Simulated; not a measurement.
BN$_{2}$H$_{6}$SCl: molecular dynamics (part 1 of 3)

- system: BN$_{2}$H$_{6}$SCl
- method: RKS B3LYP/6-31G*

It belongs to a series of runs on one base structure; here: dynamics from the highest image of the converged band. Figures and captions count atoms from 1; the log counts them from 0 in places.

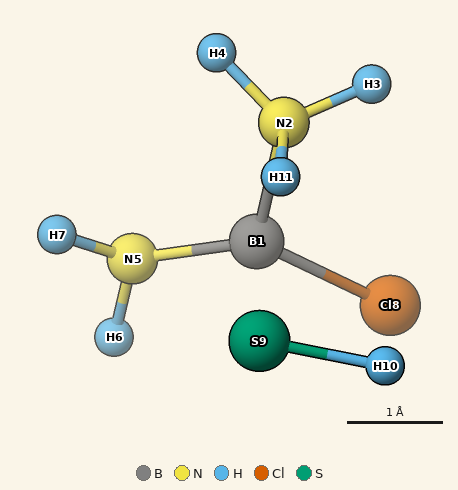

The structure as given in the input (ball-and-stick view, seen at a tilt; atoms are numbered from 1 in the order of the input).

### The input
```yaml
crystal:
  periodic: [false, false, false]
  atoms:
    - { symbol: B, position_ang: [0.001033, -0.085238, 0.161491] }
    - { symbol: "N", position_ang: [-0.02242, 0.227467, 1.681197] }
    - { symbol: H, position_ang: [-0.781122, -0.236069, 2.18328] }
    - { symbol: H, position_ang: [0.861798, 0.052301, 2.163831] }
    - { symbol: "N", position_ang: [1.251876, -0.207847, -0.466449] }
    - { symbol: H, position_ang: [1.269696, -0.393477, -1.461209] }
    - { symbol: H, position_ang: [2.022768, 0.387372, -0.188094] }
    - { symbol: Cl, position_ang: [-1.439535, -0.92732, -0.475032] }
    - { symbol: S, position_ang: [-0.574041, 2.60746, 0.202445] }
    - { symbol: H, position_ang: [-1.922007, 2.536688, 0.291009] }
    - { symbol: H, position_ang: [-0.247246, 1.348861, 1.544431] }
basis:
  gaussian: { orbitals: "6-31G*" }
hamiltonian:
  xc: b3lyp
md:
  timestep: 0.5
  n_steps: 200
  ensemble: nve
  temperature: 300.0
  initial_velocities: maxwell_boltzmann
  seed: 8070
```

Run as:
```bash
dft run input.yaml --threads 2 --pin off --max-ram 3072MiB --backend cpu --events-out ev --progress --plain --runs-dir out
```

### Output
```
Engine: dft, x86_64-unknown-linux-gnu
Functional definition: B3LYP
  parameter a0 = 0.2
  parameter ax = 0.72
  parameter ac = 0.81
  exchange = (1 - a0 - ax)*slater_x + ax*b88_x + a0*exact_x
  correlation = (1 - ac)*vwn_rpa_c + ac*lyp_c
1054 factors; integrals over basis functions are off by at most 5.0e-4 eV
mean field evaluation 1: about -27106.3373 eV, gradient 6.3e1 eV
mean field evaluation 2: about -27099.5957 eV, gradient 8.3e1 eV
mean field evaluation 4: about -27114.2388 eV, gradient 2.7e0 eV
mean field evaluation 8: about -27114.2708 eV, gradient 7.5e-2 eV
mean field evaluation 16: about -27114.2709 eV, gradient 7.1e-5 eV
mean field -27114.27085741 eV, -996.4310752971 hartree, gradient 7.1e-5 eV, S^2 0.000000; 0 other end points of the search recorded, 0 dependent functions left out
the calculation of the forces begins
reference -27114.27110353 eV, -996.4310843416 hartree; 29, 29 occupied and 66, 66 virtual orbitals, 1054 factors
md step     0: t =     0.00 fs  T =   300.0 K  F+E_penalty+E_count = -27114.27085741 eV  E_kin = 0.349002 eV  conserved = -27113.92185542 eV  (25 SCF iters)
these checks for a lower state are left out or cut short: starts, cluster_reference, orbital_swaps, neighbouring_geometries, increment
1054 factors; integrals over basis functions are off by at most 4.9e-4 eV
mean field -27114.25733260 eV, -996.4305782692 hartree, gradient 7.5e-6 eV, S^2 0.000000; 0 other end points of the search recorded, 0 dependent functions left out
the calculation of the forces begins
reference -27114.25757885 eV, -996.4305873190 hartree; 29, 29 occupied and 66, 66 virtual orbitals, 1054 factors
md step     1: t =     0.50 fs  T =   288.5 K  F+E_penalty+E_count = -27114.25733260 eV  E_kin = 0.335681 eV  conserved = -27113.92165184 eV  (30 SCF iters)
[... from here on the SCF iterations and repeated set-up lines of each step are left out, up to the last step ...]
md step     2: t =     1.00 fs  T =   258.2 K  F+E_penalty+E_count = -27114.22117189 eV  E_kin = 0.300417 eV  conserved = -27113.92075525 eV  (29 SCF iters)
md step     3: t =     1.50 fs  T =   221.1 K  F+E_penalty+E_count = -27114.17672258 eV  E_kin = 0.257175 eV  conserved = -27113.91954788 eV  (29 SCF iters)
md step     4: t =     2.00 fs  T =   192.5 K  F+E_penalty+E_count = -27114.14266781 eV  E_kin = 0.223942 eV  conserved = -27113.91872566 eV  (24 SCF iters)
md step     5: t =     2.50 fs  T =   182.9 K  F+E_penalty+E_count = -27114.13157327 eV  E_kin = 0.212772 eV  conserved = -27113.91880111 eV  (25 SCF iters)
md step     6: t =     3.00 fs  T =   191.4 K  F+E_penalty+E_count = -27114.14234984 eV  E_kin = 0.222689 eV  conserved = -27113.91966124 eV  (24 SCF iters)
md step     7: t =     3.50 fs  T =   207.3 K  F+E_penalty+E_count = -27114.16186987 eV  E_kin = 0.241184 eV  conserved = -27113.92068610 eV  (29 SCF iters)
md step     8: t =     4.00 fs  T =   217.3 K  F+E_penalty+E_count = -27114.17409287 eV  E_kin = 0.252814 eV  conserved = -27113.92127935 eV  (29 SCF iters)
md step     9: t =     4.50 fs  T =   213.1 K  F+E_penalty+E_count = -27114.16916843 eV  E_kin = 0.247935 eV  conserved = -27113.92123304 eV  (29 SCF iters)
md step    10: t =     5.00 fs  T =   194.5 K  F+E_penalty+E_count = -27114.14699365 eV  E_kin = 0.226295 eV  conserved = -27113.92069858 eV  (29 SCF iters)
md step    11: t =     5.50 fs  T =   167.9 K  F+E_penalty+E_count = -27114.11526175 eV  E_kin = 0.195290 eV  conserved = -27113.91997181 eV  (29 SCF iters)
md step    12: t =     6.00 fs  T =   142.4 K  F+E_penalty+E_count = -27114.08501488 eV  E_kin = 0.165691 eV  conserved = -27113.91932407 eV  (29 SCF iters)
md step    13: t =     6.50 fs  T =   126.7 K  F+E_penalty+E_count = -27114.06632172 eV  E_kin = 0.147383 eV  conserved = -27113.91893854 eV  (25 SCF iters)
md step    14: t =     7.00 fs  T =   125.8 K  F+E_penalty+E_count = -27114.06523757 eV  E_kin = 0.146331 eV  conserved = -27113.91890698 eV  (25 SCF iters)
md step    15: t =     7.50 fs  T =   140.1 K  F+E_penalty+E_count = -27114.08224429 eV  E_kin = 0.163005 eV  conserved = -27113.91923925 eV  (25 SCF iters)
md step    16: t =     8.00 fs  T =   165.2 K  F+E_penalty+E_count = -27114.11208217 eV  E_kin = 0.192217 eV  conserved = -27113.91986556 eV  (31 SCF iters)
md step    17: t =     8.50 fs  T =   192.8 K  F+E_penalty+E_count = -27114.14494278 eV  E_kin = 0.224314 eV  conserved = -27113.92062856 eV  (30 SCF iters)
md step    18: t =     9.00 fs  T =   213.0 K  F+E_penalty+E_count = -27114.16910465 eV  E_kin = 0.247827 eV  conserved = -27113.92127745 eV  (27 SCF iters)
md step    19: t =     9.50 fs  T =   217.9 K  F+E_penalty+E_count = -27114.17497495 eV  E_kin = 0.253467 eV  conserved = -27113.92150821 eV  (31 SCF iters)
md step    20: t =    10.00 fs  T =   205.1 K  F+E_penalty+E_count = -27114.15974435 eV  E_kin = 0.238641 eV  conserved = -27113.92110300 eV  (31 SCF iters)
md step    21: t =    10.50 fs  T =   180.8 K  F+E_penalty+E_count = -27114.13042342 eV  E_kin = 0.210275 eV  conserved = -27113.92014828 eV  (31 SCF iters)
md step    22: t =    11.00 fs  T =   157.3 K  F+E_penalty+E_count = -27114.10211790 eV  E_kin = 0.182981 eV  conserved = -27113.91913712 eV  (30 SCF iters)
md step    23: t =    11.50 fs  T =   147.6 K  F+E_penalty+E_count = -27114.09038336 eV  E_kin = 0.171670 eV  conserved = -27113.91871348 eV  (25 SCF iters)
md step    24: t =    12.00 fs  T =   156.9 K  F+E_penalty+E_count = -27114.10165363 eV  E_kin = 0.182492 eV  conserved = -27113.91916213 eV  (24 SCF iters)
md step    25: t =    12.50 fs  T =   179.6 K  F+E_penalty+E_count = -27114.12907891 eV  E_kin = 0.208922 eV  conserved = -27113.92015669 eV  (31 SCF iters)
md step    26: t =    13.00 fs  T =   203.1 K  F+E_penalty+E_count = -27114.15731645 eV  E_kin = 0.236264 eV  conserved = -27113.92105293 eV  (30 SCF iters)
md step    27: t =    13.50 fs  T =   215.5 K  F+E_penalty+E_count = -27114.17214164 eV  E_kin = 0.250757 eV  conserved = -27113.92138481 eV  (31 SCF iters)
md step    28: t =    14.00 fs  T =   212.0 K  F+E_penalty+E_count = -27114.16771289 eV  E_kin = 0.246625 eV  conserved = -27113.92108783 eV  (31 SCF iters)
md step    29: t =    14.50 fs  T =   195.6 K  F+E_penalty+E_count = -27114.14792246 eV  E_kin = 0.227526 eV  conserved = -27113.92039642 eV  (31 SCF iters)
md step    30: t =    15.00 fs  T =   174.9 K  F+E_penalty+E_count = -27114.12305672 eV  E_kin = 0.203424 eV  conserved = -27113.91963277 eV  (31 SCF iters)
md step    31: t =    15.50 fs  T =   159.7 K  F+E_penalty+E_count = -27114.10484466 eV  E_kin = 0.185784 eV  conserved = -27113.91906039 eV  (30 SCF iters)
md step    32: t =    16.00 fs  T =   157.7 K  F+E_penalty+E_count = -27114.10223449 eV  E_kin = 0.183405 eV  conserved = -27113.91882971 eV  (25 SCF iters)
md step    33: t =    16.50 fs  T =   171.8 K  F+E_penalty+E_count = -27114.11888583 eV  E_kin = 0.199906 eV  conserved = -27113.91898023 eV  (25 SCF iters)
md step    34: t =    17.00 fs  T =   200.3 K  F+E_penalty+E_count = -27114.15246097 eV  E_kin = 0.233002 eV  conserved = -27113.91945925 eV  (30 SCF iters)
md step    35: t =    17.50 fs  T =   236.7 K  F+E_penalty+E_count = -27114.19547906 eV  E_kin = 0.275346 eV  conserved = -27113.92013305 eV  (31 SCF iters)
md step    36: t =    18.00 fs  T =   272.3 K  F+E_penalty+E_count = -27114.23755142 eV  E_kin = 0.316766 eV  conserved = -27113.92078547 eV  (31 SCF iters)
md step    37: t =    18.50 fs  T =   298.9 K  F+E_penalty+E_count = -27114.26891449 eV  E_kin = 0.347778 eV  conserved = -27113.92113636 eV  (28 SCF iters)
md step    38: t =    19.00 fs  T =   312.8 K  F+E_penalty+E_count = -27114.28481685 eV  E_kin = 0.363882 eV  conserved = -27113.92093447 eV  (31 SCF iters)
md step    39: t =    19.50 fs  T =   317.2 K  F+E_penalty+E_count = -27114.28920529 eV  E_kin = 0.369064 eV  conserved = -27113.92014165 eV  (31 SCF iters)
md step    40: t =    20.00 fs  T =   323.1 K  F+E_penalty+E_count = -27114.29496978 eV  E_kin = 0.375888 eV  conserved = -27113.91908160 eV  (31 SCF iters)
md step    41: t =    20.50 fs  T =   344.2 K  F+E_penalty+E_count = -27114.31877227 eV  E_kin = 0.400439 eV  conserved = -27113.91833287 eV  (30 SCF iters)
md step    42: t =    21.00 fs  T =   390.3 K  F+E_penalty+E_count = -27114.37233374 eV  E_kin = 0.454004 eV  conserved = -27113.91833004 eV  (30 SCF iters)
md step    43: t =    21.50 fs  T =   461.6 K  F+E_penalty+E_count = -27114.45601557 eV  E_kin = 0.536980 eV  conserved = -27113.91903574 eV  (29 SCF iters)
md step    44: t =    22.00 fs  T =   549.6 K  F+E_penalty+E_count = -27114.55937161 eV  E_kin = 0.639332 eV  conserved = -27113.92003965 eV  (30 SCF iters)
md step    45: t =    22.50 fs  T =   641.6 K  F+E_penalty+E_count = -27114.66732755 eV  E_kin = 0.746367 eV  conserved = -27113.92096082 eV  (30 SCF iters)
md step    46: t =    23.00 fs  T =   725.9 K  F+E_penalty+E_count = -27114.76620599 eV  E_kin = 0.844449 eV  conserved = -27113.92175684 eV  (30 SCF iters)
md step    47: t =    23.50 fs  T =   792.8 K  F+E_penalty+E_count = -27114.84496684 eV  E_kin = 0.922246 eV  conserved = -27113.92272099 eV  (30 SCF iters)
md step    48: t =    24.00 fs  T =   831.6 K  F+E_penalty+E_count = -27114.89158979 eV  E_kin = 0.967396 eV  conserved = -27113.92419355 eV  (30 SCF iters)
md step    49: t =    24.50 fs  T =   827.6 K  F+E_penalty+E_count = -27114.88889672 eV  E_kin = 0.962809 eV  conserved = -27113.92608806 eV  (30 SCF iters)
md step    50: t =    25.00 fs  T =   764.6 K  F+E_penalty+E_count = -27114.81684534 eV  E_kin = 0.889463 eV  conserved = -27113.92738212 eV  (29 SCF iters)
md step    51: t =    25.50 fs  T =   637.8 K  F+E_penalty+E_count = -27114.66811680 eV  E_kin = 0.741966 eV  conserved = -27113.92615124 eV  (29 SCF iters)
md step    52: t =    26.00 fs  T =   475.7 K  F+E_penalty+E_count = -27114.47459201 eV  E_kin = 0.553375 eV  conserved = -27113.92121719 eV  (29 SCF iters)
md step    53: t =    26.50 fs  T =   347.5 K  F+E_penalty+E_count = -27114.31931323 eV  E_kin = 0.404233 eV  conserved = -27113.91508064 eV  (29 SCF iters)
md step    54: t =    27.00 fs  T =   328.7 K  F+E_penalty+E_count = -27114.29583722 eV  E_kin = 0.382428 eV  conserved = -27113.91340948 eV  (31 SCF iters)
md step    55: t =    27.50 fs  T =   438.6 K  F+E_penalty+E_count = -27114.42861042 eV  E_kin = 0.510284 eV  conserved = -27113.91832604 eV  (29 SCF iters)
md step    56: t =    28.00 fs  T =   618.5 K  F+E_penalty+E_count = -27114.64468759 eV  E_kin = 0.719526 eV  conserved = -27113.92516197 eV  (26 SCF iters)
md step    57: t =    28.50 fs  T =   781.6 K  F+E_penalty+E_count = -27114.83793146 eV  E_kin = 0.909302 eV  conserved = -27113.92862975 eV  (29 SCF iters)
md step    58: t =    29.00 fs  T =   875.0 K  F+E_penalty+E_count = -27114.94580383 eV  E_kin = 1.017880 eV  conserved = -27113.92792399 eV  (30 SCF iters)
md step    59: t =    29.50 fs  T =   895.0 K  F+E_penalty+E_count = -27114.96648218 eV  E_kin = 1.041236 eV  conserved = -27113.92524658 eV  (30 SCF iters)
md step    60: t =    30.00 fs  T =   866.2 K  F+E_penalty+E_count = -27114.93041518 eV  E_kin = 1.007629 eV  conserved = -27113.92278601 eV  (29 SCF iters)
md step    61: t =    30.50 fs  T =   814.1 K  F+E_penalty+E_count = -27114.86847889 eV  E_kin = 0.947033 eV  conserved = -27113.92144620 eV  (28 SCF iters)
md step    62: t =    31.00 fs  T =   753.3 K  F+E_penalty+E_count = -27114.79736104 eV  E_kin = 0.876313 eV  conserved = -27113.92104792 eV  (29 SCF iters)
md step    63: t =    31.50 fs  T =   687.7 K  F+E_penalty+E_count = -27114.72103376 eV  E_kin = 0.800046 eV  conserved = -27113.92098800 eV  (30 SCF iters)
md step    64: t =    32.00 fs  T =   617.4 K  F+E_penalty+E_count = -27114.63907657 eV  E_kin = 0.718295 eV  conserved = -27113.92078197 eV  (30 SCF iters)
md step    65: t =    32.50 fs  T =   544.5 K  F+E_penalty+E_count = -27114.55370564 eV  E_kin = 0.633423 eV  conserved = -27113.92028309 eV  (30 SCF iters)
md step    66: t =    33.00 fs  T =   474.8 K  F+E_penalty+E_count = -27114.47197265 eV  E_kin = 0.552354 eV  conserved = -27113.91961914 eV  (29 SCF iters)
md step    67: t =    33.50 fs  T =   416.7 K  F+E_penalty+E_count = -27114.40380605 eV  E_kin = 0.484788 eV  conserved = -27113.91901823 eV  (31 SCF iters)
md step    68: t =    34.00 fs  T =   378.0 K  F+E_penalty+E_count = -27114.35843334 eV  E_kin = 0.439772 eV  conserved = -27113.91866102 eV  (31 SCF iters)
md step    69: t =    34.50 fs  T =   363.4 K  F+E_penalty+E_count = -27114.34143603 eV  E_kin = 0.422812 eV  conserved = -27113.91862433 eV  (31 SCF iters)
md step    70: t =    35.00 fs  T =   373.5 K  F+E_penalty+E_count = -27114.35340653 eV  E_kin = 0.434514 eV  conserved = -27113.91889239 eV  (30 SCF iters)
md step    71: t =    35.50 fs  T =   404.7 K  F+E_penalty+E_count = -27114.39013668 eV  E_kin = 0.470754 eV  conserved = -27113.91938284 eV  (31 SCF iters)
md step    72: t =    36.00 fs  T =   450.4 K  F+E_penalty+E_count = -27114.44395790 eV  E_kin = 0.523999 eV  conserved = -27113.91995919 eV  (31 SCF iters)
md step    73: t =    36.50 fs  T =   503.4 K  F+E_penalty+E_count = -27114.50601963 eV  E_kin = 0.585588 eV  conserved = -27113.92043192 eV  (30 SCF iters)
md step    74: t =    37.00 fs  T =   557.7 K  F+E_penalty+E_count = -27114.56935260 eV  E_kin = 0.648752 eV  conserved = -27113.92060043 eV  (28 SCF iters)
md step    75: t =    37.50 fs  T =   611.6 K  F+E_penalty+E_count = -27114.63192802 eV  E_kin = 0.711549 eV  conserved = -27113.92037951 eV  (30 SCF iters)
md step    76: t =    38.00 fs  T =   668.6 K  F+E_penalty+E_count = -27114.69778497 eV  E_kin = 0.777832 eV  conserved = -27113.91995342 eV  (29 SCF iters)
md step    77: t =    38.50 fs  T =   734.3 K  F+E_penalty+E_count = -27114.77406442 eV  E_kin = 0.854270 eV  conserved = -27113.91979486 eV  (29 SCF iters)
md step    78: t =    39.00 fs  T =   811.0 K  F+E_penalty+E_count = -27114.86394987 eV  E_kin = 0.943520 eV  conserved = -27113.92042999 eV  (29 SCF iters)
md step    79: t =    39.50 fs  T =   891.4 K  F+E_penalty+E_count = -27114.95907172 eV  E_kin = 1.036959 eV  conserved = -27113.92211319 eV  (29 SCF iters)
md step    80: t =    40.00 fs  T =   955.5 K  F+E_penalty+E_count = -27115.03619679 eV  E_kin = 1.111556 eV  conserved = -27113.92464116 eV  (29 SCF iters)
md step    81: t =    40.50 fs  T =   974.7 K  F+E_penalty+E_count = -27115.06112771 eV  E_kin = 1.133860 eV  conserved = -27113.92726797 eV  (29 SCF iters)
md step    82: t =    41.00 fs  T =   921.9 K  F+E_penalty+E_count = -27115.00104015 eV  E_kin = 1.072433 eV  conserved = -27113.92860714 eV  (29 SCF iters)
md step    83: t =    41.50 fs  T =   789.9 K  F+E_penalty+E_count = -27114.84576832 eV  E_kin = 0.918870 eV  conserved = -27113.92689798 eV  (29 SCF iters)
md step    84: t =    42.00 fs  T =   611.0 K  F+E_penalty+E_count = -27114.63225414 eV  E_kin = 0.710786 eV  conserved = -27113.92146810 eV  (29 SCF iters)
md step    85: t =    42.50 fs  T =   459.7 K  F+E_penalty+E_count = -27114.44978227 eV  E_kin = 0.534788 eV  conserved = -27113.91499458 eV  (31 SCF iters)
md step    86: t =    43.00 fs  T =   416.4 K  F+E_penalty+E_count = -27114.39717319 eV  E_kin = 0.484470 eV  conserved = -27113.91270292 eV  (30 SCF iters)
md step    87: t =    43.50 fs  T =   508.8 K  F+E_penalty+E_count = -27114.50855804 eV  E_kin = 0.591905 eV  conserved = -27113.91665333 eV  (30 SCF iters)
md step    88: t =    44.00 fs  T =   689.4 K  F+E_penalty+E_count = -27114.72504025 eV  E_kin = 0.801983 eV  conserved = -27113.92305715 eV  (29 SCF iters)
md step    89: t =    44.50 fs  T =   876.3 K  F+E_penalty+E_count = -27114.94672407 eV  E_kin = 1.019442 eV  conserved = -27113.92728185 eV  (30 SCF iters)
```

The B3LYP/6-31G* dynamics run behind this (11 atoms in its input) took 7.5 min of wall time on 2 threads of AMD EPYC 7B13 (Zen 3), with a peak memory of 0.24 GiB. The host was shared, so the time is rough. The program was a development build.
